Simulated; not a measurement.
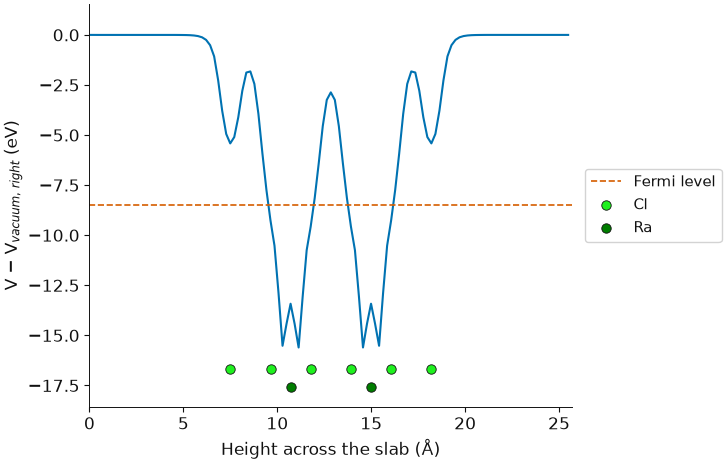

Plane-averaged electrostatic potential energy of an electron across the slab; circles at the bottom mark the heights of the atoms.

System: a (111) slab cut from RaCl2 (Fm-3m), unrelaxed, of composition RaCl3 (not the bulk's), ended by Cl planes, 8 atoms in the cell.

Method: DFT PBEsol, scalar-relativistic, plane waves, PAW, no spin polarisation, 6×6×1 k mesh.

Read off the work function of each face.

The work function is 8.51 eV, the same on both faces. The two vacuum levels agree, so the slab has no net dipole along its normal.

How thick are slab and vacuum?

The outermost atoms are 10.7 Å apart, which leaves 15.0 Å of vacuum in a cell 25.7 Å high.

The atoms aren't at rest in this cell (largest force 0.4 eV/Å), so the relaxed material can differ. Spin-orbit coupling is left out, which matters for Ra.

The PBEsol single point behind this (8 atoms in its input) took 33 s of wall time on 2 threads of Arm Neoverse V1, with a peak memory of 2 GiB. The host was shared, and the program was a development build.
